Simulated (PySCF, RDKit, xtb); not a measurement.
# CH5OSn+: from the formula to a structure, part 4 of 4

Only the formula CH5OSn+ is given (charge +1). Aim: find the structure of lowest free energy at 298.15 K, then its properties.

xtb, the unnamed code and PySCF; isolated molecules.

### 13 Putting it together

Energies in kcal/mol from c270; G adds the thermal terms to the CCSD(T)/def2-SVP + MP2/def2-TZVPP - MP2/def2-SVP energy.

| label | SMILES | spin | PBE0-D3(BJ)/def2-SVP | HF/def2-SVP | MP2/def2-SVP | CCSD(T)/def2-SVP + MP2/def2-TZVPP - MP2/def2-SVP | G | share at equilibrium | T1 |
| --- | --- | --- | --- | --- | --- | --- | --- | --- | --- |
| c270 | [CH3][Sn][OH2+] | singlet | 0.0 | 0.0 | 0.0 | 0.0 | 0.0 | 100.0 % | 0.009 |
| c525 | C[OH+][SnH] | singlet | 18.2 | 13.9 | 19.1 | 21.1 | 21.4 | < 0.1 % | 0.010 |

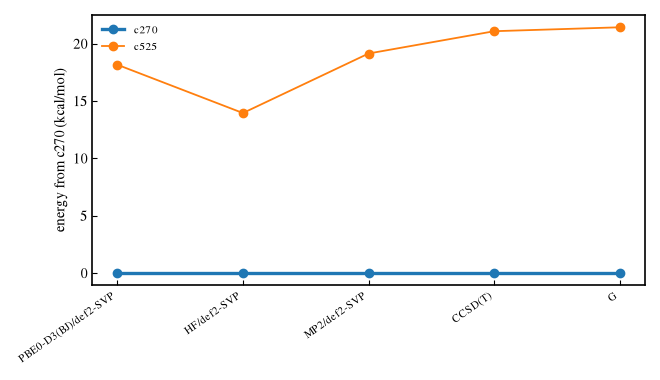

The finalists at each level, measured from c270.

Lowest found: c270, `[CH3][Sn][OH2+]`, a singlet. Bond lengths: C1–Sn3 2.159 Å, O2–Sn3 2.293 Å, C1–H4 1.104 Å, O2–H5 0.970 Å, C1–H6 1.102 Å, O2–H7 0.969 Å, C1–H8 1.104 Å. Angles: C1–Sn3–O2 86.5°, Sn3–C1–H4 110.8°, Sn3–C1–H6 110.4°, Sn3–C1–H8 110.9°, Sn3–O2–H5 126.2°, Sn3–O2–H7 126.0°, H4–C1–H6 108.1°, H4–C1–H8 108.5°, H6–C1–H8 108.1°, H5–O2–H7 107.8°.

```xyz
8

C     1.1511   -0.5552    0.6546
O    -0.7529    0.1988   -1.6087
Sn   -0.7640    0.4423    0.6716
H     1.8871    0.0193    0.0653
H    -0.0544   -0.2188   -2.1364
H     1.5395   -0.6574    1.6803
H    -1.4466    0.4968   -2.2167
H     1.0640   -1.5656    0.2187
```

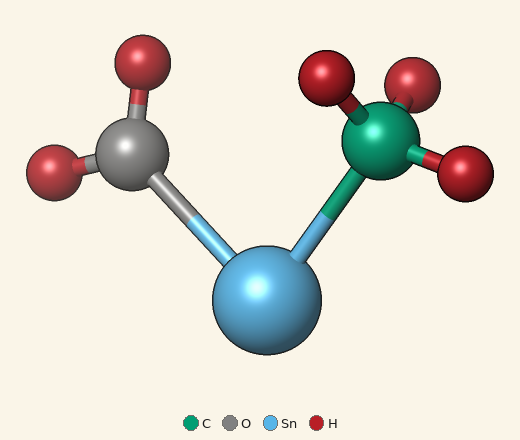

The lowest structure found, seen from a chosen angle (carbon teal, oxygen grey, tin blue, hydrogen red).

### 14 Density, orbitals and dipole (PBE0/def2-TZVPD)

input.py

```python
import pyscf.grad
from pyscf import gto, dft

mol = gto.M(
    atom='''
C      1.151122    -0.555153     0.654564
O     -0.752947     0.198781    -1.608651
Sn    -0.764019     0.442257     0.671629
H      1.887058     0.019260     0.065342
H     -0.054428    -0.218767    -2.136361
H      1.539472    -0.657394     1.680315
H     -1.446626     0.496847    -2.216709
H      1.064048    -1.565608     0.218660
''',
    basis='def2-tzvpd',
    verbose=3,
    charge=1,
    ecp={'Sn': 'def2-svp'},
    max_memory=3720,
)

mf = dft.RKS(mol, xc='pbe0')
mf = mf.density_fit(auxbasis='def2-universal-jkfit')
mf.max_cycle = 100
mf.conv_tol = 1e-09
mf.grids.level = 3
mf.kernel()
if not mf.converged:
    mf = mf.newton().run(mf.mo_coeff, mf.mo_occ)

e_final = mf.e_tot
print('Final energy', e_final)
grad = mf.Gradients().kernel()
mf.analyze()
```

Command:

```console
$ OMP_NUM_THREADS=2 python input.py
```

The program printed:

```text
converged SCF energy = -330.326945662081
Final energy -330.32694566208096
--------------- DFRKS gradients ---------------
         x                y                z
0 C    -0.0020877315     0.0010063871    -0.0006926189
1 O     0.0003792822     0.0002233463     0.0041808533
2 Sn    -0.0042364214     0.0023520368     0.0013195409
3 H     0.0039346780     0.0027055216    -0.0028731157
4 H     0.0019948067    -0.0012928397    -0.0024894280
5 H     0.0021843059    -0.0006271653     0.0052242398
6 H    -0.0019981942     0.0007780139    -0.0025389605
7 H    -0.0001417671    -0.0051494488    -0.0021227749
----------------------------------------------
**** MO energy ****
MO #1   energy= -19.4706007672049  occ= 2
MO #2   energy= -10.3820274870415  occ= 2
MO #3   energy= -5.3584837597734   occ= 2
MO #4   energy= -3.69642769266509  occ= 2
MO #5   energy= -3.69338404348434  occ= 2
MO #6   energy= -3.67964761304765  occ= 2
MO #7   energy= -1.29965783507408  occ= 2
MO #8   energy= -1.26037344809085  occ= 2
MO #9   energy= -1.25844833540502  occ= 2
MO #10  energy= -1.2487083268431   occ= 2
MO #11  energy= -1.24605787191247  occ= 2
MO #12  energy= -1.24490840957823  occ= 2
MO #13  energy= -0.874871612481478 occ= 2
MO #14  energy= -0.802109673974776 occ= 2
MO #15  energy= -0.727764679522483 occ= 2
MO #16  energy= -0.600774306192044 occ= 2
MO #17  energy= -0.595468947519946 occ= 2
MO #18  energy= -0.577301897971581 occ= 2
MO #19  energy= -0.573764819888585 occ= 2
MO #20  energy= -0.438964404374424 occ= 2
MO #21  energy= -0.2784427577873   occ= 0
MO #22  energy= -0.233549087191502 occ= 0
MO #23  energy= -0.158607150266459 occ= 0
MO #24  energy= -0.133871454635088 occ= 0
MO #25  energy= -0.10512245403609  occ= 0
MO #26  energy= -0.0983492846538474 occ= 0
MO #27  energy= -0.0816148043400069 occ= 0
MO #28  energy= -0.0676677230102972 occ= 0
MO #29  energy= -0.0596948749110126 occ= 0
MO #30  energy= -0.0525217681365374 occ= 0
MO #31  energy= -0.0484452049294556 occ= 0
MO #32  energy= -0.037200664975442 occ= 0
MO #33  energy= -0.0230709964406782 occ= 0
MO #34  energy= -0.0215444868016195 occ= 0
MO #35  energy= -0.0112797078998348 occ= 0
MO #36  energy= -0.00329089997800514 occ= 0
MO #37  energy= 0.00296851726891408 occ= 0
MO #38  energy= 0.00689947719976258 occ= 0
MO #39  energy= 0.0119229047911598 occ= 0
MO #40  energy= 0.0318155911122566 occ= 0
MO #41  energy= 0.0400023787179335 occ= 0
MO #42  energy= 0.0591363973241445 occ= 0
MO #43  energy= 0.0753228012105644 occ= 0
MO #44  energy= 0.0865306610388155 occ= 0
MO #45  energy= 0.0938434221941463 occ= 0
MO #46  energy= 0.112015862380173  occ= 0
MO #47  energy= 0.113051220002057  occ= 0
MO #48  energy= 0.113960966475175  occ= 0
MO #49  energy= 0.124913057036842  occ= 0
MO #50  energy= 0.129507694986703  occ= 0
MO #51  energy= 0.143812947359798  occ= 0
MO #52  energy= 0.154079661456064  occ= 0
MO #53  energy= 0.16379005606131   occ= 0
MO #54  energy= 0.168825803256126  occ= 0
MO #55  energy= 0.181276730123868  occ= 0
MO #56  energy= 0.185005075053905  occ= 0
MO #57  energy= 0.193460109608636  occ= 0
MO #58  energy= 0.199077733711005  occ= 0
MO #59  energy= 0.203137421164794  occ= 0
MO #60  energy= 0.211019689387668  occ= 0
MO #61  energy= 0.223363960137077  occ= 0
MO #62  energy= 0.224392286575853  occ= 0
MO #63  energy= 0.232088540035684  occ= 0
MO #64  energy= 0.264925897744699  occ= 0
MO #65  energy= 0.270142129517632  occ= 0
MO #66  energy= 0.292934927256766  occ= 0
MO #67  energy= 0.312687866559158  occ= 0
MO #68  energy= 0.322549667133369  occ= 0
MO #69  energy= 0.337310209477234  occ= 0
MO #70  energy= 0.359036544600285  occ= 0
MO #71  energy= 0.361385614677329  occ= 0
MO #72  energy= 0.384200891685534  occ= 0
MO #73  energy= 0.408085763189882  occ= 0
MO #74  energy= 0.414736742936068  occ= 0
MO #75  energy= 0.434855378472311  occ= 0
MO #76  energy= 0.451927712227809  occ= 0
MO #77  energy= 0.482176918234252  occ= 0
MO #78  energy= 0.528806966659835  occ= 0
MO #79  energy= 0.54133517886108   occ= 0
MO #80  energy= 0.554293140122846  occ= 0
MO #81  energy= 0.565709020990535  occ= 0
MO #82  energy= 0.573581837978083  occ= 0
MO #83  energy= 0.577899739317038  occ= 0
MO #84  energy= 0.592013077322682  occ= 0
MO #85  energy= 0.646669571738247  occ= 0
MO #86  energy= 0.650634633844324  occ= 0
MO #87  energy= 0.668428040636334  occ= 0
MO #88  energy= 0.71843186787695   occ= 0
MO #89  energy= 0.729091681112983  occ= 0
MO #90  energy= 0.756141547878468  occ= 0
MO #91  energy= 0.759009016727971  occ= 0
MO #92  energy= 0.764819724950123  occ= 0
MO #93  energy= 0.82858070786757   occ= 0
MO #94  energy= 0.88164273499141   occ= 0
MO #95  energy= 0.88550124817845   occ= 0
MO #96  energy= 0.89347673725811   occ= 0
MO #97  energy= 0.906600539177373  occ= 0
MO #98  energy= 0.927038778904191  occ= 0
MO #99  energy= 0.954392228819696  occ= 0
MO #100 energy= 0.981183192487702  occ= 0
MO #101 energy= 1.0126365051674    occ= 0
MO #102 energy= 1.03643145851894   occ= 0
MO #103 energy= 1.08214207054607   occ= 0
MO #104 energy= 1.10097758246701   occ= 0
MO #105 energy= 1.12189890114135   occ= 0
MO #106 energy= 1.26655728704423   occ= 0
MO #107 energy= 1.35281934902677   occ= 0
MO #108 energy= 1.43367608161576   occ= 0
MO #109 energy= 1.46323014169246   occ= 0
MO #110 energy= 1.49957575765395   occ= 0
MO #111 energy= 1.52614052622972   occ= 0
MO #112 energy= 1.58975419941779   occ= 0
MO #113 energy= 1.63298166992976   occ= 0
MO #114 energy= 1.65532496024928   occ= 0
MO #115 energy= 1.68168984827914   occ= 0
MO #116 energy= 1.69141016571607   occ= 0
MO #117 energy= 1.80390774183616   occ= 0
MO #118 energy= 1.82768132884402   occ= 0
MO #119 energy= 1.83715554449077   occ= 0
MO #120 energy= 1.85490130779034   occ= 0
MO #121 energy= 1.92319717541607   occ= 0
MO #122 energy= 2.00533459632726   occ= 0
MO #123 energy= 2.0625190952603    occ= 0
MO #124 energy= 2.06372262565889   occ= 0
MO #125 energy= 2.14440708156169   occ= 0
MO #126 energy= 2.1774538676931    occ= 0
MO #127 energy= 2.19507720645587   occ= 0
MO #128 energy= 2.22209825222757   occ= 0
MO #129 energy= 2.2508671089249    occ= 0
MO #130 energy= 2.27196284052738   occ= 0
MO #131 energy= 2.30286925998166   occ= 0
MO #132 energy= 2.31707846044471   occ= 0
MO #133 energy= 2.33625549228916   occ= 0
MO #134 energy= 2.34725464024684   occ= 0
MO #135 energy= 2.37666594304295   occ= 0
MO #136 energy= 2.45102816285376   occ= 0
MO #137 energy= 2.52266843065222   occ= 0
MO #138 energy= 2.52853599298209   occ= 0
MO #139 energy= 2.57220973463577   occ= 0
MO #140 energy= 2.61140351880071   occ= 0
MO #141 energy= 2.61327518713314   occ= 0
MO #142 energy= 2.74365877722128   occ= 0
MO #143 energy= 2.77074372425706   occ= 0
MO #144 energy= 2.99219960173595   occ= 0
MO #145 energy= 3.02215862448292   occ= 0
MO #146 energy= 3.03201026950125   occ= 0
MO #147 energy= 3.05895988481536   occ= 0
MO #148 energy= 3.0913799255839    occ= 0
MO #149 energy= 3.10899203920403   occ= 0
MO #150 energy= 3.17834475419502   occ= 0
MO #151 energy= 3.2585454925595    occ= 0
MO #152 energy= 3.44487649786574   occ= 0
MO #153 energy= 3.47237651585782   occ= 0
MO #154 energy= 3.58171503091828   occ= 0
MO #155 energy= 3.60910323333196   occ= 0
MO #156 energy= 3.80878454700029   occ= 0
MO #157 energy= 4.15820910316364   occ= 0
MO #158 energy= 4.21193757156678   occ= 0
MO #159 energy= 4.35219710208927   occ= 0
MO #160 energy= 4.89455849640332   occ= 0
MO #161 energy= 5.05309529873534   occ= 0
MO #162 energy= 5.16347584337669   occ= 0
MO #163 energy= 5.20372524239827   occ= 0
MO #164 energy= 5.27002040435946   occ= 0
MO #165 energy= 5.81460126330997   occ= 0
MO #166 energy= 6.09126073600353   occ= 0
MO #167 energy= 6.23329186496852   occ= 0
MO #168 energy= 6.28284524748811   occ= 0
MO #169 energy= 6.41130960528278   occ= 0
MO #170 energy= 6.75737277230957   occ= 0
MO #171 energy= 6.83361447994591   occ= 0
MO #172 energy= 22.2295645850883   occ= 0
MO #173 energy= 36.193370987658    occ= 0
MO #174 energy= 36.6455830758009   occ= 0
MO #175 energy= 36.7638957043405   occ= 0
MO #176 energy= 36.9646541741312   occ= 0
MO #177 energy= 43.6899523859267   occ= 0
MO #178 energy= 113.433983189078   occ= 0

WARN: Weak orthogonality for localized orbitals 7.883659621634802e-09

 ** Mulliken atomic charges  **
charge of    0C =     -1.28259
charge of    1O =     -0.90956
charge of    2Sn =      1.99951
charge of    3H =      0.13369
charge of    4H =      0.39234
charge of    5H =      0.13853
charge of    6H =      0.39386
charge of    7H =      0.13423

WARN: System has nonzero charge 1; the dipole moment is origin-dependent.
Location of origin: [0. 0. 0.]

Dipole moment(X, Y, Z, Debye): -2.41464,  0.95889, -1.72131
```

Run time: 20 s. Hardware: 2 threads of Arm Neoverse V1, shared host; peak memory 1.5 GiB.

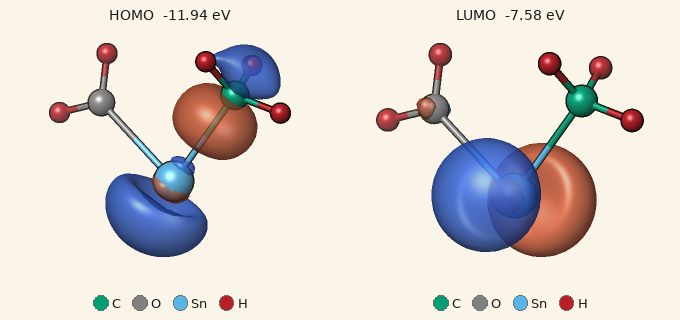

Frontier orbitals of this run, surfaces at ±0.2 Å^-3/2.

### 15 Electronic excitations (TD-PBE0/def2-SVPD)

An in-house driver calls PySCF's response routines at TD-PBE0/def2-SVPD; it has no typed input.

The program printed:

```text
coarse grid: 30752 points
cycle   1  E = -328.7334785290  dE = -2.147e+01  |g| = 2.525e+00  |ddm| = 1.211e+01
cycle   2  E = -327.7375299044  dE =  9.959e-01  |g| = 2.795e+00  |ddm| = 1.262e+01
cycle   3  E = -330.1502071092  dE = -2.413e+00  |g| = 3.415e-01  |ddm| = 6.278e+00
cycle   4  E = -330.1767460956  dE = -2.654e-02  |g| = 2.602e-01  |ddm| = 7.979e-01
cycle   5  E = -330.1926514513  dE = -1.591e-02  |g| = 6.217e-02  |ddm| = 2.833e-01
cycle   6  E = -330.1934352603  dE = -7.838e-04  |g| = 1.131e-02  |ddm| = 6.091e-02
cycle   7  E = -330.1934575937  dE = -2.233e-05  |g| = 5.738e-03  |ddm| = 1.458e-02
cycle   8  E = -330.1934651243  dE = -7.531e-06  |g| = 8.442e-04  |ddm| = 5.395e-03
final grid: 63320 points
cycle   9  E = -330.1934812889  dE =  4.018e-08  |g| = 1.025e-03  |ddm| = 3.155e-03
cycle  10  E = -330.1934810194  dE =  2.696e-07  |g| = 1.493e-03  |ddm| = 2.399e-03
cycle  11  E = -330.1934815595  dE = -5.402e-07  |g| = 8.255e-05  |ddm| = 1.323e-03
cycle  12  E = -330.1934815612  dE = -1.664e-09  |g| = 1.704e-05  |ddm| = 1.127e-04
cycle  13  E = -330.1934815613  dE = -6.901e-11  |g| = 3.279e-06  |ddm| = 2.007e-05
converged SCF energy = -330.1934815613

Static polarisability (au): isotropic 52.337, principal 41.997 51.904 63.111

Singlet excitations
state   eV       nm        f      main configurations
  1   3.0604    405.1   0.01824   H->L 0.99
  2   4.4414    279.2   0.04559   H->L+1 0.99
  3   6.7396    184.0   0.00172   H-1->L 0.98
  4   6.7922    182.5   0.01300   H->L+2 0.94
  5   6.9545    178.3   0.00193   H-2->L 0.90
  6   7.4552    166.3   0.05356   H-3->L 0.84, H->L+3 0.13
  7   7.6604    161.9   0.42364   H->L+3 0.64, H-3->L 0.13
  8   7.9651    155.7   0.09502   H-4->L 0.87

Triplet excitations (Tamm-Dancoff, eV): 2.1809 3.5703 6.0109
```

Wall time 5.7 s (2 threads of Arm Neoverse V1, shared host); peak memory 0.42 GiB.

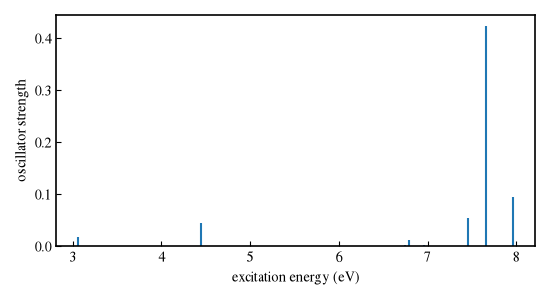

Vertical excitations as sticks.

The roots found:

| excited state | energy (eV) | strength |
| --- | --- | --- |
| 1 | 3.060 | 0.0182 |
| 2 | 4.441 | 0.0456 |
| 3 | 6.740 | 0.0017 |
| 4 | 6.792 | 0.0130 |
| 5 | 6.955 | 0.0019 |
| 6 | 7.455 | 0.0536 |
| 7 | 7.660 | 0.4236 |
| 8 | 7.965 | 0.0950 |

### 16 One electron fewer at the same geometry (PBE0/def2-TZVPD)

start.xyz

```xyz
8

C      1.151122    -0.555153     0.654564
O     -0.752947     0.198781    -1.608651
Sn    -0.764019     0.442257     0.671629
H      1.887058     0.019260     0.065342
H     -0.054428    -0.218767    -2.136361
H      1.539472    -0.657394     1.680315
H     -1.446626     0.496847    -2.216709
H      1.064048    -1.565608     0.218660
```

input.py

```python
from pyscf import gto, dft

molecule = gto.M(
    atom='start.xyz',
    max_memory=3720,
    ecp={'Sn': 'def2-svp'},
    charge=2,
    verbose=3,
    spin=1,
    basis='def2-tzvpd',
)

mf = dft.UKS(molecule, xc='pbe0')
mf = mf.density_fit(auxbasis='def2-universal-jkfit')
mf.conv_tol = 1e-09
mf.grids.level = 3
mf.max_cycle = 100
mf.kernel()
if not mf.converged:
    mf = mf.newton().run(mf.mo_coeff, mf.mo_occ)
for _ in range(3):
    mo, _, stable, _ = mf.stability(return_status=True)
    if stable:
        break
    mf.kernel(mf.make_rdm1(mo, mf.mo_occ))

energy = mf.e_tot
print('E = %.10f Eh' % energy)
```

Command:

```console
$ OMP_NUM_THREADS=2 python input.py
```

The program printed:

```text
WARN: HOMO -0.710125382469873 >= LUMO -0.710125382469875

converged SCF energy = -329.807367171626  <S^2> = 0.75931882  2S+1 = 2.0092972
<class 'pyscf.df.df_jk.DFUKS'> wavefunction is stable in the internal stability analysis
E = -329.8073671716 Eh
```

It took 4.4 min on 2 threads of Arm Neoverse V1, shared host; peak memory 0.78 GiB.

### 17 One electron more at the same geometry (PBE0/def2-TZVPD)

calc.py

```python
from pyscf import gto, dft

system = gto.M(
    atom='''
C      1.151122    -0.555153     0.654564
O     -0.752947     0.198781    -1.608651
Sn    -0.764019     0.442257     0.671629
H      1.887058     0.019260     0.065342
H     -0.054428    -0.218767    -2.136361
H      1.539472    -0.657394     1.680315
H     -1.446626     0.496847    -2.216709
H      1.064048    -1.565608     0.218660
''',
    charge=0,
    basis='def2-tzvpd',
    spin=1,
    verbose=3,
    max_memory=3720,
    ecp={'Sn': 'def2-svp'},
)

mf = dft.UKS(system, xc='pbe0')
mf = mf.density_fit(auxbasis='def2-universal-jkfit')
mf.max_cycle = 100
mf.conv_tol = 1e-09
mf.grids.level = 3
mf.kernel()
if not mf.converged:
    mf = mf.newton().run(mf.mo_coeff, mf.mo_occ)
for _ in range(3):
    mo, _, stable, _ = mf.stability(return_status=True)
    if stable:
        break
    mf.kernel(mf.make_rdm1(mo, mf.mo_occ))

e_final = mf.e_tot
print('Final energy', e_final)
```

Command:

```console
$ OMP_NUM_THREADS=2 python calc.py
```

The program printed:

```text
WARN: HOMO -0.607096791780865 >= LUMO -0.607096791780862

converged SCF energy = -330.534856258085  <S^2> = 0.75479162  2S+1 = 2.0047859
<class 'pyscf.df.df_jk.DFUKS'> wavefunction is stable in the internal stability analysis
Final energy -330.53485625808537
```

Wall time 3.7 min (2 threads of Arm Neoverse V1, shared host); peak memory 0.78 GiB.

### 18 The triplet at the same geometry (PBE0/def2-TZVPD)

geometry.xyz

```xyz
8

C      1.151122    -0.555153     0.654564
O     -0.752947     0.198781    -1.608651
Sn    -0.764019     0.442257     0.671629
H      1.887058     0.019260     0.065342
H     -0.054428    -0.218767    -2.136361
H      1.539472    -0.657394     1.680315
H     -1.446626     0.496847    -2.216709
H      1.064048    -1.565608     0.218660
```

input.py

```python
from pyscf import gto, dft

system = gto.M(
    atom='geometry.xyz',
    ecp={'Sn': 'def2-svp'},
    spin=2,
    basis='def2-tzvpd',
    charge=1,
    max_memory=3720,
    verbose=3,
)

mf = dft.UKS(system)
mf.xc = 'pbe0'
mf = mf.density_fit(auxbasis='def2-universal-jkfit')
mf.conv_tol = 1e-09
mf.grids.level = 3
mf.max_cycle = 100
mf.kernel()
if not mf.converged:
    mf = mf.newton().run(mf.mo_coeff, mf.mo_occ)
for _ in range(3):
    mo, _, stable, _ = mf.stability(return_status=True)
    if stable:
        break
    mf.kernel(mf.make_rdm1(mo, mf.mo_occ))

energy = mf.e_tot
print('E(%s) = %.9f' % ('PBE0', energy))
```

Command:

```console
$ OMP_NUM_THREADS=2 python input.py
```

The program printed:

```text
WARN: HOMO -0.607096791780858 >= LUMO -0.710125382469875

WARN: HOMO -0.194794204134013 >= LUMO -0.210552653416315

WARN: HOMO -0.332757916825585 >= LUMO -0.375005186239186

WARN: HOMO -0.345919486294346 >= LUMO -0.385827265709612

WARN: HOMO -0.35322499588802 >= LUMO -0.361970298901998

WARN: HOMO -0.358954532991714 >= LUMO -0.364704451384526

WARN: HOMO -0.358488948859939 >= LUMO -0.363183835275382

WARN: HOMO -0.358175277378407 >= LUMO -0.36280377266754

WARN: HOMO -0.358034223611146 >= LUMO -0.362679599397957

WARN: HOMO -0.358037523376478 >= LUMO -0.362671075564428

WARN: HOMO -0.35804503223196 >= LUMO -0.362681935532983

WARN: HOMO -0.358032520304821 >= LUMO -0.362679100098294

WARN: HOMO -0.358030281827272 >= LUMO -0.36267911628476

WARN: HOMO -0.358029806862625 >= LUMO -0.362678231521457

converged SCF energy = -330.24479145739  <S^2> = 2.0068792  2S+1 = 3.0045826
<class 'pyscf.df.df_jk.DFUKS'> wavefunction is stable in the internal stability analysis
E(PBE0) = -330.244791457
```

Run time: 3.9 min. Hardware: 2 threads of Arm Neoverse V1, shared host; peak memory 0.78 GiB.

### 19 Stability of the closed-shell solution (PBE0/def2-SVP)

job.py

```python
from pyscf import gto, dft

mol = gto.Mole()
mol.atom = [
    ('C', (1.151122, -0.555153, 0.654564)),
    ('O', (-0.752947, 0.198781, -1.608651)),
    ('Sn', (-0.764019, 0.442257, 0.671629)),
    ('H', (1.887058, 0.019260, 0.065342)),
    ('H', (-0.054428, -0.218767, -2.136361)),
    ('H', (1.539472, -0.657394, 1.680315)),
    ('H', (-1.446626, 0.496847, -2.216709)),
    ('H', (1.064048, -1.565608, 0.218660)),
]
mol.max_memory = 3720
mol.ecp = {'Sn': 'def2-svp'}
mol.charge = 1
mol.verbose = 3
mol.basis = 'def2-svp'
mol.spin = 0
mol.build()

myscf = dft.RKS(mol, xc='pbe0')
myscf = myscf.density_fit(auxbasis='def2-universal-jkfit')
myscf.grids.level = 3
myscf.max_cycle = 100
myscf.kernel()
if not myscf.converged:
    myscf = myscf.newton().run(myscf.mo_coeff, myscf.mo_occ)

e_final = myscf.e_tot
print('Final energy', e_final)
mo_i, mo_e, stable_i, stable_e = myscf.stability(internal=True, external=True, return_status=True)
print('stable: internal', stable_i, 'external', stable_e)
```

Command:

```console
$ OMP_NUM_THREADS=2 python job.py
```

The program printed:

```text
converged SCF energy = -330.182733896685
Final energy -330.1827338966854
<class 'pyscf.df.df_jk.DFRKS'> wavefunction is stable in the internal stability analysis
<class 'pyscf.df.df_jk.DFRKS'> wavefunction is stable in the real -> complex stability analysis
<class 'pyscf.df.df_jk.DFRKS'> wavefunction is stable in the RHF/RKS -> UHF/UKS stability analysis
stable: internal True external True
```

It took 39 s on 2 threads of Arm Neoverse V1, shared host; peak memory 0.47 GiB.

### 20 Results

What follows sums up all 4 parts.

| quantity | value |
| --- | --- |
| lowest structure found | [CH3][Sn][OH2+], singlet |
| next finalist | C[OH+][SnH], singlet, 21.4 kcal/mol higher in G |
| share at equilibrium, among the finalists | 100.0 % |
| funnel | 34 starts, 22 minima at GFN2-xTB from these starts (25 with those found later), 7 screening runs, 1 rescued, 3 relaxed, 2 ranked |
| lowest excitation (TD-PBE0/def2-SVPD) | 3.06 eV (f = 0.018) |
| strongest of the states computed, same level | 7.66 eV (f = 0.424) |
| lowest triplet excitation, same level, Tamm-Dancoff | 2.18 eV |

**Reading.** The search ends on `[CH3][Sn][OH2+]`. Among the finalists first place is clear (21.4 kcal/mol); structures outside the list aren't covered. PBE0-D3(BJ)/def2-SVP, HF/def2-SVP and MP2/def2-SVP already put its bonding pattern lowest among the structures in one piece. Spin-orbit coupling, which matters for elements this heavy, is left out. A loose complex, c973, lay +5.5 kcal/mol from the best structure in one piece at the screening level; it was neither relaxed nor ranked, and may be the true minimum. The search is not exhaustive (a finite list of starts, one conformer a finalist), so a lower isomer can't be ruled out. Patterns outside the rules of the enumeration were met only by chance.
